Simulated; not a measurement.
**TiSi (model cell, started as CsCl type): from the cell to its phonons**

Wanted: phonon frequencies of TiSi (model cell, started as CsCl type) and what follows from them.

Main program and level: unnamed code; DFT PBEsol, scalar-relativistic, plane waves, PAW.

The structure was built from a prototype and need not be the compound's stable phase.

## (1) Starting point

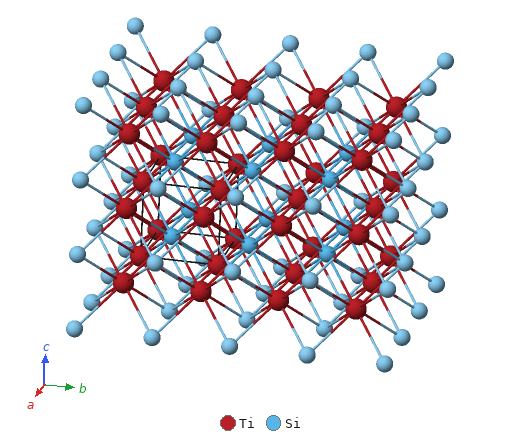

Start, viewed slightly off an axis; titanium red, silicon blue. 2×3×2 cells are drawn. Some periodic images of atoms are drawn too.

## (2) Bringing the structure to rest

The cell and atoms are relaxed, since residual forces and stress would shift the frequencies.

input.yaml

```yaml
crystal:
  lattice:
    - [3.06827, 0.0, 0.0]
    - [0.0, 3.06827, 0.0]
    - [0.0, 0.0, 3.06827]
  atoms:
    - { symbol: Ti, position: [0.0, 0.0, 0.0] }
    - { symbol: Si, position: [0.5, 0.5, 0.5] }
kpoints:
  mp_grid: { grid: [12, 12, 12] }
hamiltonian:
  xc: pbesol
scf:
  occupations: { method: gaussian, width: 0.1 }
output:
  forces: true
  stress: true
  eigenvalues: true
  write_density: true
  write_potential: true
  elf: true
  volumetric_format: npy
relax:
  adjacent_minimum: "off"
  f_tol: 0.005
  max_steps: 80
  cell: { stress_tol: 0.05 }
```

Started as:

```sh
$ dft run input.yaml --threads 4 --pin off --max-ram 7168MiB --backend cpu --events-out ev --progress --plain --runs-dir out
```

Numbers of over 12 decimals in the logs are rounded to 6 here.

What it wrote:

```text
Engine: dft, aarch64-unknown-linux-gnu
Pseudopotentials: kind: paw
Pseudopotential: Ti, paw, valence charge 12, recommended cutoff 420 eV (normal), Ti.paw
Pseudopotential: Si, paw, valence charge 4, recommended cutoff 420 eV (normal), Si.paw
Functional definition: PBEsol
  exchange = pbesol_x
  correlation = pbesol_c
Crystal: 2 atoms, lattice volume = 28.886 Å³
Basis set: ecut = 420 eV, 587 PW (Γ), exchange–correlation on 48×48×48 points (8 copies of the dense FFT grid, shifted against one another)
Bands: 12, of which v1, the nominal top of the filled ones, is band 8 counted from 1 (7 counted from 0)
Symmetry: 48 space group operations
Space group: Pm-3m (ITA 221), of the structure as read, at distance tolerance 3.1e-5 Å
k-points: 84 of 1728
Non-local potential: Ti, projectors of the file, l = 0: 3, l = 1: 2, l = 2: 3, l = 3: 1
Non-local potential: Si, projectors of the file, l = 0: 2, l = 1: 2, l = 2: 2
PAW form: soft (Blöchl's): semilocal exchange-correlation on the pseudo side does not see the compensation charge
PAW frozen core: Ti, regenerated for the run's functional, and the local potential with it (the file was generated under x = pbe(κ = 0.804, μ = 0.219515), c = pbe(β = 0.066725))
PAW frozen core: Si, regenerated for the run's functional, and the local potential with it (the file was generated under x = pbe(κ = 0.804, μ = 0.219515), c = pbe(β = 0.066725))
PAW one-centre angular grid: Ti, 590 points (default); XC on 64 Gauss nodes
PAW one-centre angular grid: Si, 110 points (default); XC on 64 Gauss nodes
Initial density: superposition of atomic densities (neutral atoms: chi_scale 0, normalization atom), corrected by the library's trained network
Initial wavefunctions: pseudopotential atomic-orbital guess
Functional: x = pbesol(κ = 0.804, μ = 0.123457), c = pbesol(β = 0.046)
SCF iter   1: F=—  HF=-3096.103686 eV  |F-HF|=—  |Δ(HF+E_count)|=         —  Δρ=5.42e-3  dr2=1.46e-2  ethr=1.77e-3  ⟨swp⟩=5.0  Hψ=5320  notcnv=0
preconditioner: auto → none  [metal: Δε(μ)=0.027 eV  Ē_g=6.075 eV  σ=0.100 eV  W_gap=0.15  n_scr=6 (ndim 8)  ℏωp=19.5 eV  f_vac=0.000  D(μ)=3.12/eV (n_scr^D=32)  sad-step TF]
SCF iter   2: F=—  HF=-3096.102169 eV  |F-HF|=—  |Δ(HF+E_count)|=   1.52e-3  Δρ=4.07e-3  dr2=9.00e-3  ethr=9.11e-5  ⟨swp⟩=1.0  Hψ=1680  notcnv=0
SCF iter   3: F=—  HF=-3096.100311 eV  |F-HF|=—  |Δ(HF+E_count)|=   1.86e-3  Δρ=7.53e-4  dr2=9.94e-5  ethr=5.62e-5  ⟨swp⟩=2.0  Hψ=1200  notcnv=0
SCF iter   4: F=—  HF=-3096.100307 eV  |F-HF|=—  |Δ(HF+E_count)|=   4.12e-6  Δρ=1.44e-4  dr2=1.32e-6  ethr=6.21e-7  ⟨swp⟩=2.5  Hψ=1559  notcnv=0
iter 5 did not close the SCF: its close was put off for the readings that it lacked (scf_convergence_deferred on its scf_iter line)
SCF iter   5: F=-3096.100307 eV  HF=-3096.100307 eV  |F-HF|=3.03e-8  |Δ(HF+E_count)|=   2.79e-7  Δρ=1.13e-5  dr2=4.67e-8  ethr=8.23e-9  ⟨swp⟩=2.2  Hψ=1360  notcnv=0
SCF iter   6: F=-3096.100307 eV  HF=-3096.100307 eV  |F-HF|=1.91e-10  |Δ(HF+E_count)|=   6.98e-9  Δρ=1.31e-6  dr2=3.99e-10  ethr=2.92e-10  ⟨swp⟩=4.9  Hψ=4870  notcnv=0
SCF 1 converged in 6 iterations: F = -3096.100307 eV  dr2 = 3.99e-10
  greatest PAW one-centre occupation: 0.999 electrons in one spin orbital (limit 2), on the Ti atom at site 0 (counted from 0), in its partial waves of l = 0
relax step   1: F+E_penalty+E_count = -3096.10030731 eV  Δ(F+E_penalty+E_count) = +0.000e0 eV  max|allowed force component| = 2.712e-31 eV/Å  Δτ_max = 0.0000 Å  P = +1.445 GPa  Ω = 28.886 Å³  (6 SCF iters, dr2 threshold 1.00e-7 eV, accepted)
Crystal: 2 atoms, lattice volume = 29.231 Å³
Initial density: handed on by an earlier stage of this run
Initial wavefunctions: those handed on with the density
iter 1 solved again at ethr=5.63e-7 eV; its pass at ethr=3.10e-3 eV (dr2=9.00e-5 eV) is discarded
SCF iter   1: F=—  HF=-3096.101562 eV  |F-HF|=—  |Δ(HF+E_count)|=         —  Δρ=4.38e-4  dr2=6.89e-5  ethr=5.63e-7  ⟨swp⟩=2.0  Hψ=6538  notcnv=0
preconditioner: auto → none  [metal: Δε(μ)=0.027 eV  Ē_g=6.043 eV  σ=0.100 eV  W_gap=0.15  n_scr=6 (ndim 8)  ℏωp=19.4 eV  f_vac=0.000  D(μ)=3.17/eV (n_scr^D=32)]
SCF iter   2: F=—  HF=-3096.101557 eV  |F-HF|=—  |Δ(HF+E_count)|=   5.30e-6  Δρ=1.66e-4  dr2=8.43e-6  ethr=4.31e-7  ⟨swp⟩=2.0  Hψ=1242  notcnv=0
iter 3 did not close the SCF: its close was put off for the readings that it lacked (scf_convergence_deferred on its scf_iter line)
SCF iter   3: F=-3096.101556 eV  HF=-3096.101556 eV  |F-HF|=7.04e-8  |Δ(HF+E_count)|=   7.21e-7  Δρ=1.22e-5  dr2=1.51e-8  ethr=5.27e-8  ⟨swp⟩=2.0  Hψ=1297  notcnv=0
iter 4 did not close the SCF: its close was put off for the readings that it lacked (scf_convergence_deferred on its scf_iter line)
SCF iter   4: F=-3096.101556 eV  HF=-3096.101556 eV  |F-HF|=3.69e-9  |Δ(HF+E_count)|=   7.49e-8  Δρ=4.38e-6  dr2=5.56e-9  ethr=9.45e-11  ⟨swp⟩=2.0  Hψ=1697  notcnv=0
iter 5 did not close the SCF: its close was put off for the readings that it lacked (scf_convergence_deferred on its scf_iter line)
SCF iter   5: F=-3096.101556 eV  HF=-3096.101556 eV  |F-HF|=3.46e-11  |Δ(HF+E_count)|=  5.33e-10  Δρ=4.08e-7  dr2=2.94e-11  ethr=3.48e-11  ⟨swp⟩=2.8  Hψ=1555  notcnv=0
SCF iter   6: F=-3096.101556 eV  HF=-3096.101556 eV  |F-HF|=0.00e0  |Δ(HF+E_count)|=  2.18e-11  Δρ=3.19e-8  dr2=8.27e-14  ethr=1.00e-12  ⟨swp⟩=4.0  Hψ=3865  notcnv=0
SCF 2 converged in 6 iterations: F = -3096.101556 eV  dr2 = 8.27e-14
relax step   2: F+E_penalty+E_count = -3096.10155599 eV  Δ(F+E_penalty+E_count) = -1.249e-3 eV  max|allowed force component| = 1.479e-31 eV/Å  Δτ_max = 0.0000 Å  P = -0.224 GPa  Ω = 29.231 Å³  energy of the carried Pulay correction = -5.054e-5 eV  (6 SCF iters, dr2 threshold 2.00e-7 eV, accepted)
Crystal: 2 atoms, lattice volume = 29.184 Å³
iter 1 solved again at ethr=9.45e-9 eV; its pass at ethr=3.10e-3 eV (dr2=1.51e-6 eV) is discarded
SCF iter   1: F=—  HF=-3096.101587 eV  |F-HF|=—  |Δ(HF+E_count)|=         —  Δρ=5.81e-5  dr2=1.20e-6  ethr=9.45e-9  ⟨swp⟩=2.0  Hψ=6298  notcnv=0
preconditioner: auto → none  [metal: Δε(μ)=0.025 eV  Ē_g=6.051 eV  σ=0.100 eV  W_gap=0.14  n_scr=6 (ndim 8)  ℏωp=19.4 eV  f_vac=0.000  D(μ)=3.16/eV (n_scr^D=32)]
SCF iter   2: F=—  HF=-3096.101596 eV  |F-HF|=—  |Δ(HF+E_count)|=   9.35e-6  Δρ=2.22e-5  dr2=1.51e-7  ethr=7.52e-9  ⟨swp⟩=2.0  Hψ=1255  notcnv=0
iter 3 did not close the SCF: its close was put off for the readings that it lacked (scf_convergence_deferred on its scf_iter line)
SCF iter   3: F=-3096.101596 eV  HF=-3096.101596 eV  |F-HF|=1.19e-9  |Δ(HF+E_count)|=   1.37e-8  Δρ=1.57e-6  dr2=2.35e-10  ethr=9.42e-10  ⟨swp⟩=2.0  Hψ=1298  notcnv=0
iter 4 did not close the SCF: its close was put off for the readings that it lacked (scf_convergence_deferred on its scf_iter line)
SCF iter   4: F=-3096.101596 eV  HF=-3096.101596 eV  |F-HF|=6.41e-11  |Δ(HF+E_count)|=   1.24e-9  Δρ=5.77e-7  dr2=9.93e-11  ethr=1.47e-12  ⟨swp⟩=2.0  Hψ=1698  notcnv=0
iter 5 did not close the SCF: its close was put off for the readings that it lacked (scf_convergence_deferred on its scf_iter line)
SCF iter   5: F=-3096.101596 eV  HF=-3096.101596 eV  |F-HF|=9.09e-13  |Δ(HF+E_count)|=  7.28e-12  Δρ=4.96e-8  dr2=3.54e-13  ethr=1.00e-12  ⟨swp⟩=2.2  Hψ=1221  notcnv=0
SCF iter   6: F=-3096.101596 eV  HF=-3096.101596 eV  |F-HF|=0.00e0  |Δ(HF+E_count)|=    0.00e0  Δρ=5.11e-9  dr2=4.59e-15  ethr=1.00e-12  ⟨swp⟩=3.1  Hψ=3645  notcnv=0
SCF 3 converged in 6 iterations: F = -3096.101596 eV  dr2 = 4.59e-15
relax step   3: F+E_penalty+E_count = -3096.10159608 eV  Δ(F+E_penalty+E_count) = -4.008e-5 eV  max|allowed force component| = 3.451e-31 eV/Å  Δτ_max = 0.0000 Å  P = -0.003 GPa  Ω = 29.184 Å³  energy of the carried Pulay correction = -4.372e-5 eV  (6 SCF iters, dr2 threshold 1.25e-7 eV, accepted)
Initial wavefunctions: pseudopotential atomic-orbital guess (no wavefunctions were taken with the density)
iter 1 solved again at ethr=6.00e-9 eV; its pass at ethr=3.10e-3 eV (dr2=9.60e-7 eV) is discarded
SCF iter   1: F=—  HF=-3096.101633 eV  |F-HF|=—  |Δ(HF+E_count)|=         —  Δρ=6.83e-6  dr2=1.58e-9  ethr=6.00e-9  ⟨swp⟩=3.0  Hψ=8396  notcnv=0
SCF iter   2: F=—  HF=-3096.101642 eV  |F-HF|=—  |Δ(HF+E_count)|=   9.60e-6  Δρ=3.39e-6  dr2=3.57e-10  ethr=9.89e-12  ⟨swp⟩=2.1  Hψ=1609  notcnv=0
iter 3 did not close the SCF: its close was put off for the readings that it lacked (scf_convergence_deferred on its scf_iter line)
SCF iter   3: F=-3096.101642 eV  HF=-3096.101642 eV  |F-HF|=3.64e-12  |Δ(HF+E_count)|=   1.07e-9  Δρ=2.22e-7  dr2=7.85e-12  ethr=2.23e-12  ⟨swp⟩=2.0  Hψ=1617  notcnv=0
iter 4 did not close the SCF: its close was put off for the readings that it lacked (scf_convergence_deferred on its scf_iter line)
SCF iter   4: F=-3096.101642 eV  HF=-3096.101642 eV  |F-HF|=1.36e-12  |Δ(HF+E_count)|=  9.09e-13  Δρ=6.79e-8  dr2=5.22e-13  ethr=1.00e-12  ⟨swp⟩=1.0  Hψ=1008  notcnv=0
iter 5 did not close the SCF: its close was put off for the readings that it lacked (scf_convergence_deferred on its scf_iter line)
SCF iter   5: F=-3096.101642 eV  HF=-3096.101642 eV  |F-HF|=9.09e-13  |Δ(HF+E_count)|=  4.55e-13  Δρ=1.75e-8  dr2=2.22e-14  ethr=1.00e-12  ⟨swp⟩=1.0  Hψ=1008  notcnv=0
iter 6 did not close the SCF: its close was put off for the readings that it lacked (scf_convergence_deferred on its scf_iter line)
SCF iter   6: F=-3096.101642 eV  HF=-3096.101642 eV  |F-HF|=4.55e-13  |Δ(HF+E_count)|=  4.55e-13  Δρ=2.27e-9  dr2=8.62e-16  ethr=1.00e-12  ⟨swp⟩=1.0  Hψ=1008  notcnv=0
SCF iter   7: F=-3096.101642 eV  HF=-3096.101642 eV  |F-HF|=4.55e-13  |Δ(HF+E_count)|=  9.09e-13  Δρ=3.35e-10  dr2=4.16e-17  ethr=1.00e-12  ⟨swp⟩=2.0  Hψ=2573  notcnv=0
SCF 4 converged in 7 iterations: F = -3096.101642 eV  dr2 = 4.16e-17
relax step   4: F+E_penalty+E_count = -3096.10164231 eV  Δ(F+E_penalty+E_count) = -4.623e-5 eV  max|allowed force component| = 4.273e-31 eV/Å  Δτ_max = 0.0000 Å  P = -0.001 GPa  Ω = 29.184 Å³  stress off target by 6.54e-4 GPa  SCF on the basis re-selected at this cell (its energy is not comparable with the rows above)  (7 SCF iters)
basis re-selected at this cell: Δ(F+E_penalty+E_count) = -4.623e-5 eV, ΔP = +0.003 GPa vs the last step (what re-selecting the basis moved, of the pressure what is left beyond the Pulay correction that the steps carried, after the strain that the cell walked since its last selection, with what the two solves' SCF thresholds leave and, on support functions, any second-order correction that the steps lacked; it is no m [...]
SCF converged after 7 iterations
Free energy (F): -3096.101642 eV
Harris-Foulkes:  -3096.101642 eV  (|F-HF|=4.55e-13)
Internal energy: -3096.085825 eV  (E = F + TS)
E sigma→0 (E₀):  -3096.093734 eV
Entropy (-TS):   -0.015817 eV (-7.909 meV/atom)
Fermi energy:    13.263503 eV
--- Per-component energies (eV) ---
  E_band       = -127.370866
  E_kinetic    = 316.728563
  E_local      = -928.518933  (includes V_loc(G=0)·N_el)
  E_nonlocal   = 35.766445
  E_hartree    = 396.744560
  E_xc         = -153.536999
  E_vxc        = -171.163612  (∫ρ·V_xc dr)
  E_paw        = -1521.800797  (= ΣΔE_a)
  E_vpaw       = -173.672566  (= ΣTr[D̂ρ^β])
  E_aug_tail   = 0.000117  (compensation charges beyond the density's cutoff)
  E_ewald      = -1241.639727
  E_core_change = 0.170945  (= ΣΔE_core)
  E_smearing   = -0.015817  (= −TS)
  E_closure    = -0.000000  (closes the sum)
  Σ components = -3096.101642   (vs F -3096.101642, Δ=0.00e0)
--- Forces (eV/Å), atoms counted from 1 ---
  atom   1  Ti    -0.00000000    -0.00000000    -0.00000000
  atom   2  Si    -0.00000000     0.00000000    -0.00000000
  max |Σ_I F_I| component: 7.23e-31 eV/Å
--- Stress (GPa, compression-positive) ---
       -0.000654      -0.000000       0.000000
       -0.000000      -0.000654       0.000000
        0.000000       0.000000      -0.000654
  P = ⅓ Tr σ = -0.0007 GPa (-0.007 kbar)
--- Band table (eV; the first three rows and the last of 84) ---
  k-point 0: bands = [... 4 lower, 1.8195, 11.6325, 11.6325, 15.3751, 15.3751, 15.3751, 15.8561, 15.8561]
  k-point 1: bands = [... 4 lower, 1.9331, 11.4712, 11.6925, 14.8240, 14.8240, 15.3931, 15.6162, 16.4817]
  k-point 2: bands = [... 4 lower, 2.2679, 10.8873, 11.8642, 14.1785, 14.1785, 15.3475, 15.4428, 17.3582]
  k-point 83: bands = [... 4 lower, 8.8839, 8.8839, 8.8839, 9.8583, 16.2650, 16.2650, 16.2650, 16.6060]
--- Relaxed structure (3 steps of the walk, 3 accepted, 1 SCFs on fresh bases) ---
  F+E_penalty+E_count = -3096.10164231 eV   max|allowed force component| = 4.273e-31 eV/Å   (the final SCF, on the basis selected at the relaxed cell)
  cell:  # Å, volume = 29.1842 Å³
    - [3.078808, 0, 0]
    - [0, 3.078808, 0]
    - [0, 0, 3.078808]
  atoms:
    - { symbol: Ti, position: [0, 0, 0] }
    - { symbol: Si, position: [0.500000, 0.500000, 0.500000] }
```

Wall time 2.2 s (4 threads of Arm Neoverse V2, shared host); peak memory 0.35 GiB; 7.5 s of CPU time.

Step by step:

```
step  energy less that of the first step (eV)  largest force component (eV/Å)  pressure (GPa)  volume (Å³)
   1                                   0.0000                          0.0000            1.44        28.89
   2                                  -0.0012                          0.0000           -0.22        29.23
   3                                  -0.0013                          0.0000            0.00        29.18
  4*                                  -0.0013                          0.0000            0.00        29.18
```

Relaxation steps marked * repeat the geometry before them on a plane-wave basis chosen anew for their cell, so energy and pressure can jump there.

The run keeps the 48 symmetry operations that it works with, so distortions that break them were not tested.

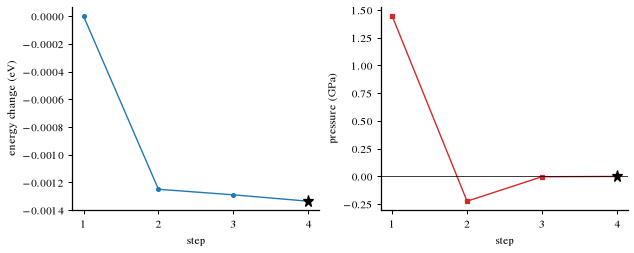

Energy and pressure along the relaxation. Stars mark steps on a basis chosen anew.

```
conventional cell, symmetrised  before  after  change
                         a (Å)   3.068  3.079  +0.3 %
                         b (Å)   3.068  3.079  +0.3 %
                         c (Å)   3.068  3.079  +0.3 %
              volume (Å³/atom)   14.44  14.59  +1.0 %
```

The relaxed structure:

```
Ti Si
1.0
     3.07881    0.00000    0.00000
     0.00000    3.07881    0.00000
     0.00000    0.00000    3.07881
Ti Si
1 1
Direct
  0.00000 0.00000 0.00000
  0.50000 0.50000 0.50000
```

This step gave:

```
pressure          : -6.54e-4 GPa
volume per atom   : 14.59 Å³
gap on the k-mesh : 0 eV
```

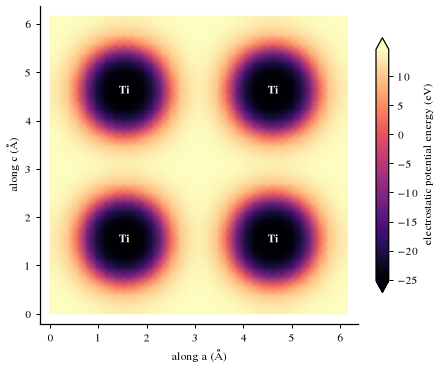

Electrostatic potential energy in the ac plane at fractional y = 0.000, with atoms of Ti within 0.2 Å of it. With pseudopotentials it is smooth inside the atoms' cores, unlike the true potential. The map starts off the cell's origin, so that atoms lie inside it.

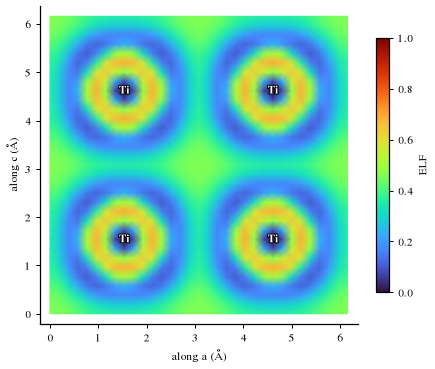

ELF in the ac plane at fractional y = 0.000, with atoms of Ti within 0.2 Å of it. It is the smooth field of the valence electrons, not physical close to the nuclei. The map starts off the cell's origin, so that atoms lie inside it.

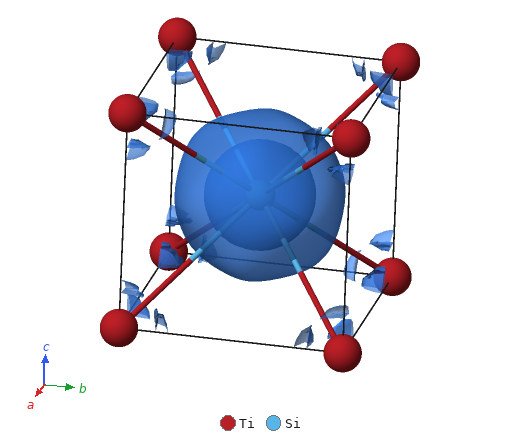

Surface of ELF = 0.64.

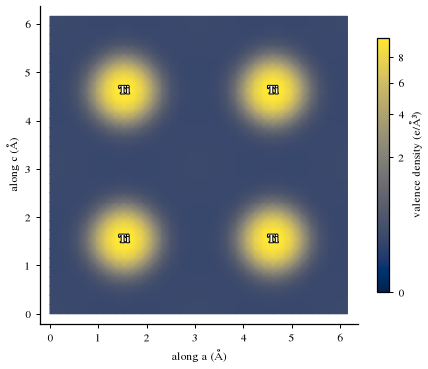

Valence density in the ac plane at fractional y = 0.000, with atoms of Ti within 0.2 Å of it. It is the smooth field of the valence electrons, not physical close to the nuclei. The map starts off the cell's origin, so that atoms lie inside it. The colour scale is stretched toward low values.

In this step the volume went from 14.44 to 14.59 Å³/atom.

## (3) Tight relaxation

Phonons need a cell at rest on their own settings, so the relaxation is repeated with tight tolerances on forces and stress on the k mesh and occupations of the first response run.

input.yaml, the sections that differ from step 2:

```yaml
crystal:
  lattice:
    - [3.0788083197, 0.0, 0.0]
    - [0.0, 3.0788083197, 0.0]
    - [0.0, 0.0, 3.0788083197]
  atoms:
    - { symbol: Ti, position: [0.0, 0.0, 0.0] }
    - { symbol: Si, position: [0.5, 0.5, 0.5] }
scf:
  occupations: { method: methfessel_paxton, width: 0.15 }
relax:
  adjacent_minimum: "off"
  f_tol: 0.001
  max_steps: 60
  cell: { stress_tol: 0.01 }
# kpoints, hamiltonian, output: as in step 2
```

What it wrote:

```text
[...]
Crystal: 2 atoms, lattice volume = 29.184 Å³
Basis set: ecut = 420 eV, 587 PW (Γ), exchange–correlation on 48×48×48 points (8 copies of the dense FFT grid, shifted against one another)
Bands: 12, of which v1, the nominal top of the filled ones, is band 8 counted from 1 (7 counted from 0)
Symmetry: 48 space group operations
[...]
k-points: 84 of 1728
[...]
k-point 83: bands = [... 4 lower, 8.8864, 8.8864, 8.8864, 9.8629, 16.2695, 16.2695, 16.2695, 16.6097]
--- Relaxed structure (2 steps of the walk, 2 accepted, 1 SCFs on fresh bases) ---
[...]
cell:  # Å, volume = 29.1767 Å³
    - [3.078545, 0, 0.0]
    - [0, 3.078545, 0.0]
    - [0.0, 0, 3.078545]
  atoms:
    - { symbol: Ti, position: [0, 0, 0] }
    - { symbol: Si, position: [0.5, 0.5, 0.5] }
[key lines of the parts left out:]
SCF converged after 4 iterations
Free energy (F): -3096.093572 eV
Fermi energy:    13.264894 eV
P = ⅓ Tr σ = 0.0058 GPa (0.058 kbar)
```

Run time: 1.6 s. Hardware: 4 threads; peak memory 0.34 GiB; 5.2 s of CPU time.

Little changed from the start: no atom moved by 0.005 Å and no cell edge by 0.1 %.

This step gave:

```yaml
pressure: 0.005846 GPa
```

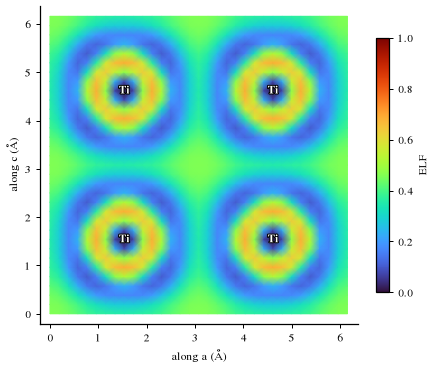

ELF in the ac plane at fractional y = 0.000, with atoms of Ti within 0.2 Å of it. It is the smooth field of the valence electrons, not physical close to the nuclei. The map starts off the cell's origin, so that atoms lie inside it.

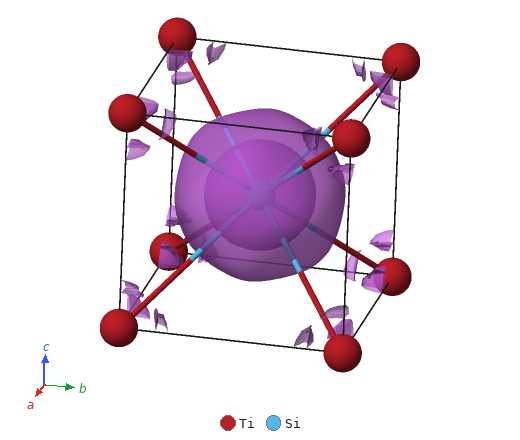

Surface of ELF = 0.64.

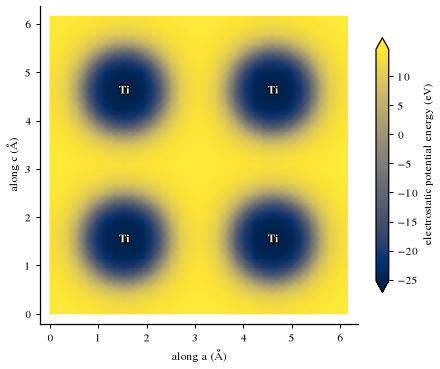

Electrostatic potential energy in the ac plane at fractional y = 0.000, with atoms of Ti within 0.2 Å of it. With pseudopotentials it is smooth inside the atoms' cores, unlike the true potential. The map starts off the cell's origin, so that atoms lie inside it.

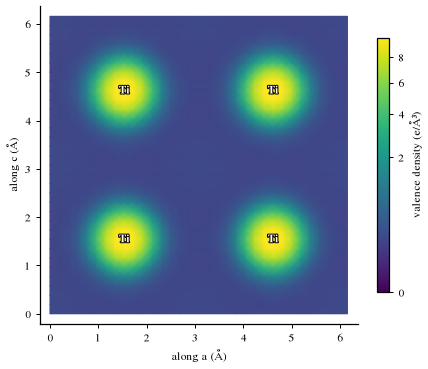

Valence density in the ac plane at fractional y = 0.000, with atoms of Ti within 0.2 Å of it. It is the smooth field of the valence electrons, not physical close to the nuclei. The map starts off the cell's origin, so that atoms lie inside it. The colour scale is stretched toward low values.

The forces vanish by symmetry and the pressure is 0.006 GPa, within the tolerances set. The cell now holds 14.59 Å³/atom.

[end of part 1 of 2]

[Logs are printed without paths, hosts, clocks, repeated set-up lines and the standing remarks that a program may print on its own settings, such as how far it seeks lower states.]

[Hosts, paths, dates, database ids (printed as entryN), source tags and the programs' standing remarks are cut or masked in the printed files.]
